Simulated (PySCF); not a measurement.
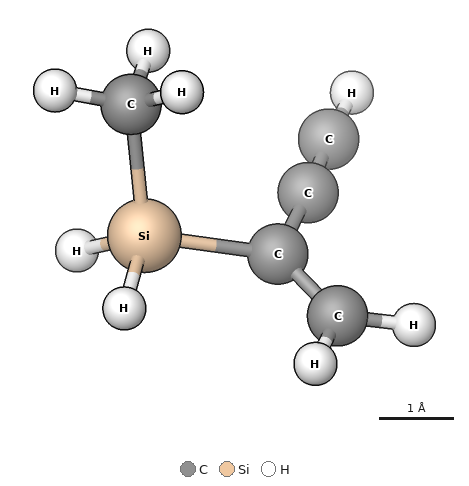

The structure as given in the input (ball-and-stick view, seen at a tilt). Bond lengths as drawn: C–C 1.19 to 1.41 Å, C–H 1.06 to 1.10 Å, C–Si 1.90 to 1.92 Å and H–Si 1.45 to 1.49 Å.

**Geometry relaxation of C$_{5}$H$_{8}$Si**

System: C$_{5}$H$_{8}$Si.
Method: PBE0-D3(BJ)/def2-SVP geometry optimisation, gas phase (PySCF 2.14.0).

### What the program printed
```
step   0  E = -484.15810800  max force = 0.046809
step   1  E = -484.16480990  max force = 0.009905
step   2  E = -484.16540201  max force = 0.002388
step   3  E = -484.16549668  max force = 0.001026
step   4  E = -484.16552257  max force = 0.000722
step   5  E = -484.16552852  max force = 0.000224
optimisation converged
```

### Trajectory as extended XYZ (Å, eV, eV/Å), 6 frames, from step=0 to step=5
```
14
Properties=species:S:1:pos:R:3:forces:R:3 step=0 energy=-13174.61317
C    -1.2605    1.9374    1.4442   -0.2902   2.1910   1.8091
C    -1.1649    1.0492    0.6615    0.2540  -1.8664  -1.5690
C    -0.9854   -0.0369   -0.2235    2.3516  -0.1388   2.1950
C    -1.7630   -0.2319   -1.2421   -2.4070   0.4692  -1.6741
Si    0.5287   -1.1533    0.1367    0.1405   1.2479   0.3439
C     2.1085   -0.1074   -0.0421   -0.4186  -0.5316   0.0570
H    -1.3953    2.7624    2.1060    0.0114   0.2085   0.2444
H    -2.6191    0.4219   -1.4420    0.0220   0.0723  -0.0315
H    -1.6616   -1.0559   -1.8956    0.2966  -1.1437  -0.9284
H     0.4194   -1.6663    1.5279   -0.0118  -0.1048   0.1172
H     0.5082   -2.2544   -0.8116   -0.0160  -0.6250  -0.5265
H     3.0015   -0.7096    0.1706    0.0931  -0.0618  -0.0410
H     2.1799    0.2994   -1.0548    0.0539   0.0419  -0.2299
H     2.0963    0.7302    0.6570   -0.0795   0.2412   0.2339
14
Properties=species:S:1:pos:R:3:forces:R:3 step=1 energy=-13174.79554
C    -1.0950    2.2247    1.2788    0.0436  -0.1259  -0.1802
C    -1.0274    1.3135    0.4750   -0.0039   0.1893   0.2276
C    -0.9010    0.1892   -0.3853   -0.3622  -0.1773  -0.3704
C    -1.6853    0.0345   -1.4804    0.5093  -0.1250   0.2170
Si    0.3251   -1.1488    0.1383    0.2149  -0.3353   0.0683
C     2.0871   -0.5186    0.2994   -0.1801   0.1658   0.0259
H    -1.1690    3.0443    1.9664   -0.0027   0.0509   0.0505
H    -2.4209    0.7875   -1.7646   -0.1233   0.0865  -0.0337
H    -1.5805   -0.8449   -2.1302   -0.0427   0.1179   0.1233
H    -0.0971   -1.7119    1.4589   -0.0845   0.0365  -0.0067
H     0.2564   -2.2527   -0.8773   -0.0393   0.1048   0.0067
H     2.7872   -1.3163    0.5864   -0.0538  -0.0721   0.0054
H     2.4174   -0.0927   -0.6553    0.1106   0.0764  -0.1103
H     2.1349    0.2720    1.0648    0.0140   0.0074  -0.0236
14
Properties=species:S:1:pos:R:3:forces:R:3 step=2 energy=-13174.81165
C    -1.0541    2.2166    1.2818    0.0257   0.0218  -0.0290
C    -1.0144    1.2982    0.4864   -0.0416   0.0023   0.0117
C    -0.9114    0.1686   -0.3756   -0.0869  -0.0354  -0.0738
C    -1.6673    0.0238   -1.4835    0.0647   0.0559   0.0703
Si    0.3169   -1.1695    0.1411    0.0766  -0.1228   0.0526
C     2.0579   -0.4903    0.2991   -0.0435   0.0804  -0.0359
H    -1.1030    3.0440    1.9654    0.0006  -0.0120   0.0011
H    -2.4025    0.7778   -1.7831    0.0094   0.0022  -0.0050
H    -1.5650   -0.8607   -2.1191   -0.0160   0.0096   0.0043
H    -0.1242   -1.7385    1.4533   -0.0002   0.0102  -0.0041
H     0.2511   -2.2528   -0.8903   -0.0022   0.0259  -0.0106
H     2.7645   -1.2834    0.5854    0.0077  -0.0153   0.0088
H     2.3924   -0.0514   -0.6538    0.0071  -0.0179   0.0136
H     2.0908    0.2972    1.0680   -0.0015  -0.0049  -0.0038
14
Properties=species:S:1:pos:R:3:forces:R:3 step=3 energy=-13174.81423
C    -1.0396    2.2142    1.2681    0.0141   0.0429   0.0058
C    -1.0139    1.2841    0.4864    0.0268  -0.0405   0.0460
C    -0.9174    0.1458   -0.3660    0.0075   0.0354   0.0285
C    -1.6659    0.0276   -1.4785   -0.0475   0.0049  -0.0528
Si    0.3193   -1.1928    0.1453   -0.0404   0.0190   0.0106
C     2.0446   -0.4782    0.3028    0.0174   0.0080  -0.0149
H    -1.0760    3.0502    1.9419   -0.0055  -0.0111  -0.0030
H    -2.3836    0.8008   -1.7736    0.0189  -0.0205  -0.0021
H    -1.5814   -0.8518   -2.1218   -0.0030  -0.0231  -0.0277
H    -0.1199   -1.7703    1.4539    0.0171  -0.0040  -0.0022
H     0.2635   -2.2639   -0.8972    0.0034  -0.0008  -0.0113
H     2.7637   -1.2611    0.5891    0.0117   0.0141   0.0063
H     2.3753   -0.0326   -0.6485   -0.0134  -0.0232   0.0151
H     2.0629    0.3078    1.0733   -0.0069  -0.0012   0.0017
14
Properties=species:S:1:pos:R:3:forces:R:3 step=4 energy=-13174.81493
C    -1.0218    2.2096    1.2721    0.0109   0.0143  -0.0046
C    -1.0088    1.2787    0.4908   -0.0140  -0.0303  -0.0135
C    -0.9240    0.1421   -0.3657    0.0371  -0.0013   0.0232
C    -1.6660    0.0228   -1.4832   -0.0263   0.0237  -0.0107
Si    0.3141   -1.1958    0.1457   -0.0316   0.0234   0.0030
C     2.0344   -0.4694    0.3050    0.0207  -0.0178   0.0071
H    -1.0483    3.0450    1.9467   -0.0037  -0.0022   0.0054
H    -2.3779    0.7973   -1.7865   -0.0020  -0.0017  -0.0018
H    -1.5805   -0.8584   -2.1250    0.0038  -0.0073  -0.0028
H    -0.1210   -1.7768    1.4535    0.0097  -0.0090   0.0009
H     0.2645   -2.2642   -0.9003    0.0029  -0.0034  -0.0050
H     2.7602   -1.2450    0.5943    0.0039   0.0137   0.0047
H     2.3624   -0.0242   -0.6465   -0.0049  -0.0061  -0.0048
H     2.0446    0.3180    1.0742   -0.0067   0.0039  -0.0011
14
Properties=species:S:1:pos:R:3:forces:R:3 step=5 energy=-13174.81509
C    -1.0182    2.2081    1.2717    0.0071   0.0036  -0.0068
C    -1.0078    1.2765    0.4910   -0.0109  -0.0052   0.0024
C    -0.9243    0.1405   -0.3660    0.0077   0.0049  -0.0025
C    -1.6672    0.0239   -1.4837   -0.0026  -0.0070  -0.0030
Si    0.3132   -1.1971    0.1456   -0.0061   0.0072   0.0001
C     2.0328   -0.4680    0.3061    0.0071  -0.0115   0.0048
H    -1.0436    3.0430    1.9470   -0.0027  -0.0020   0.0032
H    -2.3790    0.7981   -1.7879    0.0022   0.0055   0.0078
H    -1.5817   -0.8572   -2.1262    0.0013  -0.0006   0.0012
H    -0.1191   -1.7803    1.4535    0.0016  -0.0055  -0.0016
H     0.2663   -2.2653   -0.9011   -0.0001   0.0006  -0.0015
H     2.7617   -1.2393    0.5989   -0.0001   0.0051   0.0045
H     2.3598   -0.0249   -0.6467   -0.0003  -0.0008  -0.0042
H     2.0388    0.3218    1.0729   -0.0041   0.0058  -0.0043
```

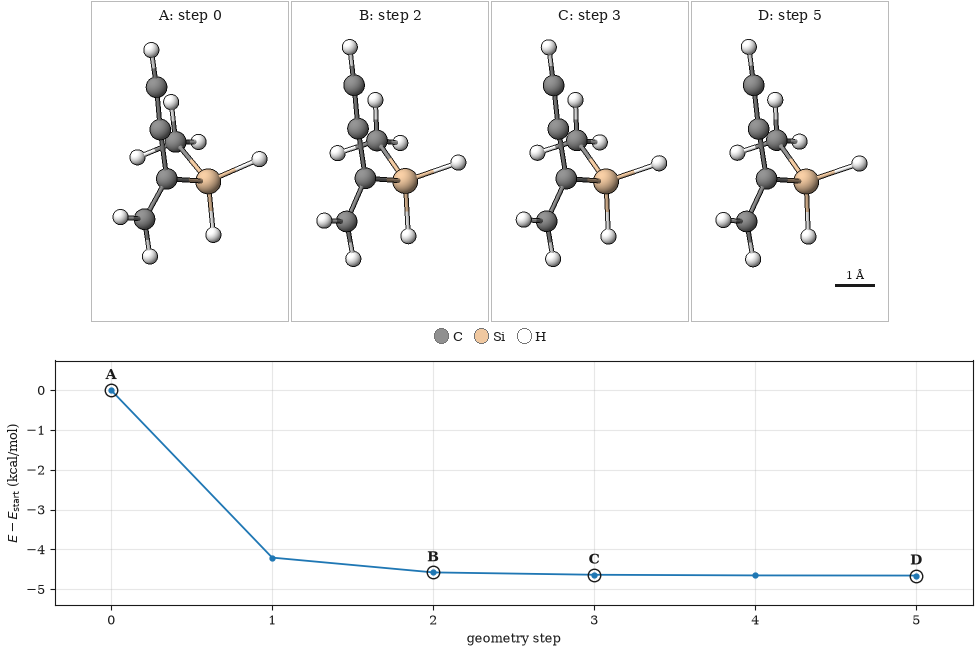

Frames of the relaxation (ball-and-stick view, seen at an oblique angle) above the curves, on which the letters mark them (steps are counted from 0).

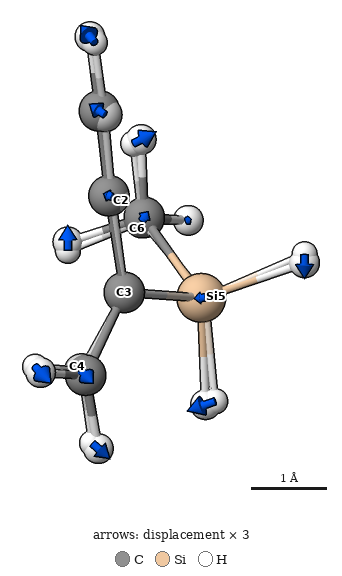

Start (faint) and end (solid) with the displacements as blue arrows, magnified 3 times (ball-and-stick view, seen at an oblique angle). The two geometries are laid on each other by the best rigid fit. H11 moves most after the best rigid fit: 0.14 Å. By element the largest moves are H 0.14 Å, C 0.10 Å, Si 0.06 Å. Among the contacts that change: C3–C4 1.296 → 1.347 Å, Si5–H11 1.453 → 1.496 Å, C4–H9 1.057 → 1.094 Å, Si5–C6 1.903 → 1.875 Å. Among the angles that change: C2–C1–H7 176.3° → 178.7°, C3–C4–H9 123.1° → 120.9°. Over 5 geometry steps the energy falls by 4.66 kcal/mol. Largest force component: 2.4 eV/Å at the start, 0.011 eV/Å at the end. (Atoms are counted from 1 in the order of the input.)

This output came from the following input.

### Input
```
{"job": {"xc": "PBE0", "basis": "def2-SVP", "d3": "d3bj", "grid": 1, "shake": 0.01, "kind": "geom"}, "charge": 0, "multiplicity": 1}
C     -1.260450     1.937430     1.444200
C     -1.164910     1.049230     0.661510
C     -0.985400    -0.036850    -0.223490
C     -1.763040    -0.231950    -1.242100
Si     0.528710    -1.153310     0.136690
C      2.108510    -0.107430    -0.042070
H     -1.395260     2.762360     2.106000
H     -2.619150     0.421890    -1.442030
H     -1.661570    -1.055860    -1.895620
H      0.419390    -1.666300     1.527890
H      0.508250    -2.254350    -0.811570
H      3.001540    -0.709550     0.170550
H      2.179910     0.299430    -1.054750
H      2.096310     0.730180     0.657030
```

The first line tells a small driver script what to run in PySCF; the rest is the geometry in Å.

Launch command:
```bash
OMP_NUM_THREADS=1 python <driver script> task.json out
```

### Key numbers

| quantity | value |
| --- | --- |
| outcome | converged |
| total energy | −484.165529 hartree |
| dipole moment | 0.61 D |
| point group | C1 |
| hardware | 1 CPU thread, shared host |
| wall time | 40 s |
| peak memory | 0.5 GiB |

Hardware: one thread of Arm Neoverse V1. The machine was shared with other jobs.
